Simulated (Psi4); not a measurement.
# AlCl2: energy and gradient calculation

- system: AlCl2, multiplicity 2, SMILES [Cl][Al][Cl]
- method: HF/3-21G, UHF (Psi4 1.11)

The geometry comes from this level: PBE0-D4/def2-TZVP.

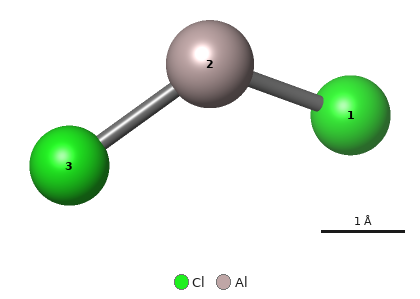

Figure 1. The structure as given in the input (ball-and-stick view, seen at a tilt; atoms are numbered from 1 in the order of the input). Sticks mark near contacts.

## Input (run.py)
```python
import psi4

psi4.set_memory('1600 MB')
psi4.set_num_threads(1)
psi4.set_output_file('output.dat', False)

mol = psi4.geometry("""
0 2
Cl     2.59799548     1.64084919     1.58491330
Al    -0.81655066     0.98398039    -0.33485947
Cl    -1.80204283    -2.74728384    -1.27499822
units au
symmetry c1
no_reorient
no_com
""")

psi4.set_options({
    'basis': '3-21G',
    'reference': 'uhf',
    'puream': True,
    'e_convergence': 1e-09,
    'd_convergence': 1e-08,
    'scf_type': 'pk',
    'maxiter': 200,
})

e_tot, wfn = psi4.gradient('hf', molecule=mol, return_wfn=True)
print('gradient / Eh bohr^-1')
print(e_tot.np.round(6))
print(f'energy = {wfn.energy():.10f} Eh')
```

Run on 1 thread of Intel Xeon @ 2.50GHz (Skylake/Cascade Lake), 96 GiB of memory available, shared host.

Launch command:
```bash
python run.py
```

## Log
```
Psi4 1.11 release

gradient() will perform analytic gradient computation.

   => Loading Basis Set <=

    Name: 3-21G
    Role: ORBITAL
    Keyword: BASIS

         ---------------------------------------------------------
                                   SCF
                              UHF Reference
                        1 Threads,   1525 MiB Core
         ---------------------------------------------------------

  ==> Geometry <==

    Molecular point group: c1
    Full point group: C1

    Geometry (in Bohr), charge = 0, multiplicity = 2:

       Center              X                  Y                   Z               Mass
    ------------   -----------------  -----------------  -----------------  -----------------
         CL           2.597995480000     1.640849190000     1.584913300000    34.968852682000
         AL          -0.816550660000     0.983980390000    -0.334859470000    26.981538530000
         CL          -1.802042830000    -2.747283840000    -1.274998220000    34.968852682000

  Running in c1 symmetry.

  Rotational constants: A =      0.74149  B =      0.07357  C =      0.06693 [cm^-1]
  Rotational constants: A =  22229.29855  B =   2205.47872  C =   2006.41261 [MHz]
  Nuclear repulsion =  153.526194877914463

  Charge       = 0
  Multiplicity = 2
  Electrons    = 47
  Nalpha       = 24
  Nbeta        = 23

  ==> Algorithm <==

  SCF Algorithm Type is PK.
  DIIS enabled.
  MOM disabled.
  Fractional occupation disabled.
  Guess Type is SAD.
  Energy threshold   = 1.00e-09
  Density threshold  = 1.00e-08
  Integral threshold = 1.00e-12

  ==> Primary Basis <==

  Basis Set: 3-21G
    Blend: 3-21G
    Number of shells: 21
    Number of basis functions: 39
    Number of Cartesian functions: 39
    Spherical Harmonics?: true
    Max angular momentum: 1

  ==> Integral Setup <==

  Using in-core PK algorithm.
   Calculation information:
      Number of atoms:                   3
      Number of AO shells:              21
      Number of primitives:             45
      Number of atomic orbitals:        39
      Number of basis functions:        39

      Integral cutoff                 1.00e-12
      Number of threads:                 1

  Performing in-core PK
  Using 609180 doubles for integral storage.
  We computed 21533 shell quartets total.
  Whereas there are 26796 unique shell quartets.

  ==> DiskJK: Disk-Based J/K Matrices <==

    J tasked:                  Yes
    K tasked:                  Yes
    wK tasked:                  No
    Memory [MiB]:             1144
    Schwarz Cutoff:          1E-12

  Minimum eigenvalue in the overlap matrix is 4.4415534965E-02.
  Reciprocal condition number of the overlap matrix is 1.3950678145E-02.
    Using symmetric orthogonalization.

  ==> Pre-Iterations <==

  SCF Guess: Superposition of Atomic Densities via on-the-fly atomic UHF (no occupation information).

   -------------------------
    Irrep   Nso     Nmo
   -------------------------
     A         39      39
   -------------------------
    Total      39      39
   -------------------------

  ==> Iterations <==

                        Total Energy        Delta E     RMS |[F,P]|

   @UHF iter SAD: -1154.88356096250504   -1.15488e+03   0.00000e+00
   @UHF iter   1: -1155.25899548269444   -3.75435e-01   5.54967e-03 ADIIS/DIIS
   @UHF iter   2: -1155.29272460466768   -3.37291e-02   2.25751e-03 ADIIS/DIIS
   @UHF iter   3: -1155.29743186774431   -4.70726e-03   3.32837e-04 ADIIS/DIIS
   @UHF iter   4: -1155.29779256390475   -3.60696e-04   8.78604e-05 DIIS
   @UHF iter   5: -1155.29782404160505   -3.14777e-05   1.85843e-05 DIIS
   @UHF iter   6: -1155.29782554824578   -1.50664e-06   5.13577e-06 DIIS
   @UHF iter   7: -1155.29782566657377   -1.18328e-07   1.37010e-06 DIIS
   @UHF iter   8: -1155.29782567465895   -8.08518e-09   2.80643e-07 DIIS
   @UHF iter   9: -1155.29782567495840   -2.99451e-10   6.23095e-08 DIIS
   @UHF iter  10: -1155.29782567497546   -1.70530e-11   2.40379e-08 DIIS
   @UHF iter  11: -1155.29782567497773   -2.27374e-12   7.57908e-09 DIIS
  Energy and wave function converged.

  ==> Post-Iterations <==

   @Spin Contamination Metric:   3.433745675E-03
   @S^2 Expected:                7.500000000E-01
   @S^2 Observed:                7.534337457E-01
   @S   Expected:                5.000000000E-01
   @S   Observed:                5.000000000E-01

    Orbital Energies [Eh]
    ---------------------

    Alpha Occupied:

       1A   -104.108790     2A   -104.108711     3A    -58.176239
       4A    -10.503771     5A    -10.503510     6A     -7.968376
       7A     -7.968279     8A     -7.963007     9A     -7.962873
      10A     -7.962810    11A     -7.962673    12A     -4.985393
      13A     -3.287961    14A     -3.285426    15A     -3.283293
      16A     -1.117161    17A     -1.101417    18A     -0.610193
      19A     -0.533904    20A     -0.506528    21A     -0.497265
      22A     -0.474549    23A     -0.470209    24A     -0.356399

    Alpha Virtual:

      25A      0.007757    26A      0.108020    27A      0.114174
      28A      0.240194    29A      0.298458    30A      0.328065
      31A      0.369848    32A      0.756792    33A      0.760437
      34A      0.793964    35A      0.822741    36A      0.848097
      37A      0.884331    38A      0.933967    39A      0.956590

    Beta Occupied:

       1A   -104.107484     2A   -104.107405     3A    -58.170710
       4A    -10.502270     5A    -10.502011     6A     -7.963921
       7A     -7.963783     8A     -7.962453     9A     -7.962315
      10A     -7.961319    11A     -7.961223    12A     -4.974273
      13A     -3.281608    14A     -3.278783    15A     -3.274516
      16A     -1.105667    17A     -1.090260    18A     -0.580388
      19A     -0.509412    20A     -0.494304    21A     -0.489724
      22A     -0.474874    23A     -0.467642

    Beta Virtual:

      24A     -0.019319    25A      0.048789    26A      0.129238
      27A      0.142582    28A      0.282255    29A      0.318505
      30A      0.355291    31A      0.400176    32A      0.759330
      33A      0.765670    34A      0.795358    35A      0.833685
      36A      0.850370    37A      0.886118    38A      0.946276
      39A      0.963747

    Final Occupation by Irrep:
              A
    DOCC [    23 ]
    SOCC [     1 ]
    NA   [    24 ]
    NB   [    23 ]

  @UHF Final Energy: -1155.29782567497773

   => Energetics <=

    Nuclear Repulsion Energy =            153.5261948779144632
    One-Electron Energy =               -1906.7629573259634981
    Two-Electron Energy =                 597.9389367730713047
    Total Energy =                      -1155.2978256749775028

  UHF NO Occupations:
  HONO-2 :   22  A 1.9995358
  HONO-1 :   23  A 1.9989138
  HONO-0 :   24  A 1.0000000
  LUNO+0 :   25  A 0.0010862
  LUNO+1 :   26  A 0.0004642
  LUNO+2 :   27  A 0.0001485
  LUNO+3 :   28  A 0.0000102

Computation Completed

Properties will be evaluated at   0.000000,   0.000000,   0.000000 [a0]

Properties computed using the SCF density matrix

 Multipole Moments:

 ------------------------------------------------------------------------------------
     Multipole            Electronic (a.u.)      Nuclear  (a.u.)        Total (a.u.)
 ------------------------------------------------------------------------------------

 L = 1.  Multiply by 2.5417464519 to convert [e a0] to [Debye]
 Dipole X            :         -3.6240940            2.9160365           -0.7080575
 Dipole Y            :          6.9139710           -6.0176440            0.8963271
 Dipole Z            :         -1.2009249            0.9153832           -0.2855416
 Magnitude           :                                                    1.1774046

 ------------------------------------------------------------------------------------

	total time  =          1 seconds =       0.02 minutes

         ------------------------------------------------------------
                                   SCF GRAD
         ------------------------------------------------------------

  ==> Geometry <==

    Molecular point group: c1
    Full point group: C1

    Geometry (in Bohr), charge = 0, multiplicity = 2:

       Center              X                  Y                   Z               Mass
    ------------   -----------------  -----------------  -----------------  -----------------
         CL           2.597995480000     1.640849190000     1.584913300000    34.968852682000
         AL          -0.816550660000     0.983980390000    -0.334859470000    26.981538530000
         CL          -1.802042830000    -2.747283840000    -1.274998220000    34.968852682000

  Nuclear repulsion =  153.526194877914463

  ==> Basis Set <==

  Basis Set: 3-21G
    Blend: 3-21G
    Number of shells: 21
    Number of basis functions: 39
    Number of Cartesian functions: 39
    Spherical Harmonics?: true
    Max angular momentum: 1

  ==> DirectJKGrad: Integral-Direct SCF Gradients <==

    Gradient:                    1
    J tasked:                  Yes
    K tasked:                  Yes
    wK tasked:                  No
    Integrals threads:           1
    Schwarz Cutoff:          1E-12

  -Total Gradient:
     Atom            X                  Y                   Z
    ------   -----------------  -----------------  -----------------
       1       -0.029995082037    -0.005631325747    -0.016849099686
       2        0.021469252194    -0.027130516915     0.008663162724
       3        0.008525829824     0.032761842653     0.008185936961

	total time  =          0 seconds =       0.00 minutes
```

## Standard output
```
gradient / Eh bohr^-1
[[-0.029995 -0.005631 -0.016849]
 [ 0.021469 -0.027131  0.008663]
 [ 0.008526  0.032762  0.008186]]
energy = -1155.2978256750 Eh
```

## Summary

| quantity | value |
| --- | --- |
| outcome | converged |
| total energy | −1155.297826 hartree |
| basis functions | 39 |
| largest force | 1.834 eV/Å |
| ⟨S²⟩ | 0.753 |
| dipole moment | 2.99 D |
| wall time | 2.5 s |
| peak memory | 0.18 GiB |
